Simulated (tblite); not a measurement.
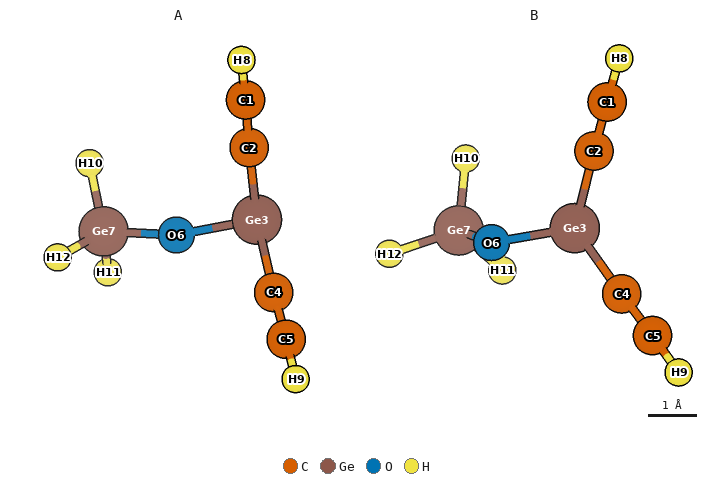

Two geometries of C4H5Ge2O (multiplicity 2), drawn at one scale. One is the start of a relaxation, the other its converged end. The picture is a ball-and-stick view, seen from a free direction.

Computed with GFN2-xTB geometry optimisation, gas phase in tblite. 

> Which of the two is the end point?

Structure A is the relaxed one. Over 76 geometry steps the energy falls by 0.562 eV. The largest move after the best rigid fit is that of O6, 1.27 Å. By element the largest moves are O 1.27 Å, H 1.11 Å, Ge 0.87 Å, C 0.26 Å. Near-neighbour distances that change, for instance: O6–Ge7 1.796 → 1.721 Å, Ge7–H11 1.570 → 1.503 Å, C2–Ge3 1.905 → 1.965 Å, Ge7–H10 1.546 → 1.503 Å. Among the angles between lasting bonds that change: Ge3–O6–Ge7 105.3° → 162.3°, C4–Ge3–O6 109.8° → 100.6°, O6–Ge7–H12 110.4° → 104.3°. Among other motions, groups turn about O6–Ge7 by about 35°, Ge3–O6 by about 30°. Cost: 0.38 s on 1 thread of Arm Neoverse V2 (shared host).
